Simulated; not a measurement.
C2H3AlCl2

The calculation's input:

```
crystal:
  periodic: [false, false, false]
  atoms:
    - {symbol: Al, position_ang: [-0.977169, 0.650135, -0.769098]}
    - {symbol: H, position_ang: [0.014922, -0.682017, 1.706996]}
    - {symbol: Cl, position_ang: [-1.252393, 1.498489, -2.654923]}
    - {symbol: Cl, position_ang: [-2.582808, 0.689543, 0.566447]}
    - {symbol: C, position_ang: [0.682339, -0.149338, -0.234318]}
    - {symbol: C, position_ang: [0.824476, -0.681204, 0.981303]}
    - {symbol: H, position_ang: [1.536939, -0.184622, -0.908077]}
    - {symbol: H, position_ang: [1.753693, -1.140888, 1.311671]}
basis:
  gaussian: {orbitals: def2-TZVPP}
hamiltonian: {xc: pbe0, dispersion: d4}
output: {orbitals: {seedname: orbitals}}
```

Launched as:

```sh
dft run in.yaml --threads 4 --pin off --events-out ev --progress --plain --max-ram 9574MiB
```

The product side of a reaction path; geometry: PBE0-D4/def2-TZVP.

The calculation used an electronic-structure code, RKS PBE0-D4/def2-TZVPP.

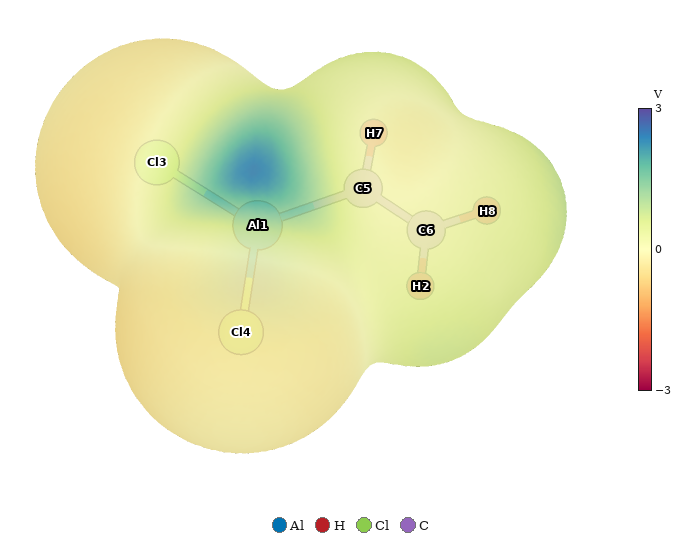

Figure 1. The electrostatic potential painted on the density surface at 0.001 e/bohr³, seen at a tilt; the colour scale runs from red (negative) to blue (positive).

### Where is the surface potential most negative and most positive?

The most negative region (about −0.5 V, or −12 kcal/mol for a unit charge) lies over Cl3 and Cl4, the most positive (about +2.4 V, or +55 kcal/mol for a unit charge) over Al1.

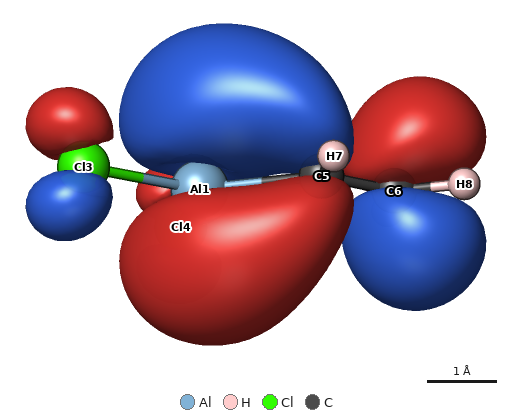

Figure 2. One frontier orbital at ±0.08 Å⁻³ᐟ² (blue and red are the two phases), seen from one side.

### Which orbital is it: HOMO or LUMO?

The LUMO, at −1.62 eV. It lies mainly on Al1 (about 40 %), C6 (about 25 %) and C5 (about 15 %); it changes sign across the molecular plane (π type); π-bonding across Al1–C5; π-antibonding (a node) across C5–C6.

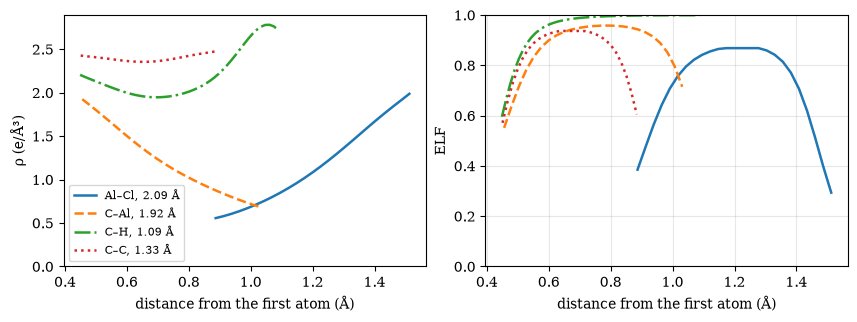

Figure 3. Total electron density and ELF along straight lines between neighbouring atoms. The curves leave out the atomic cores.

### What can be read from the curves?

Al–Cl (2.09 Å): the density is about 0.75 e/Å³ at the midpoint; the ELF peaks at about 0.85 in the valence shell of Cl, 0.9 Å from its nucleus, and is about 0.80 at the midpoint.
C–Al (1.92 Å): ρ is about 0.77 e/Å³ halfway; the ELF peaks at about 0.95 between the atoms, as expected for a shared but strongly polarised pair.
C–H (1.09 Å): ρ is about 2.1 e/Å³ halfway; the ELF climbs to about 1 towards the hydrogen, as it does in any bond to H: an ordinary covalent bond to hydrogen.
C–C (1.33 Å): ρ at the midpoint is about 2.4 e/Å³; the ELF peaks at about 0.95 between the atoms; a short, multiple covalent bond.

Time and hardware: the PBE0-D4/def2-TZVPP run behind this (8 atoms in its input) needed 2.5 s of wall time on 4 threads of Arm Neoverse V2. The host was shared with other jobs. The program was a development build.
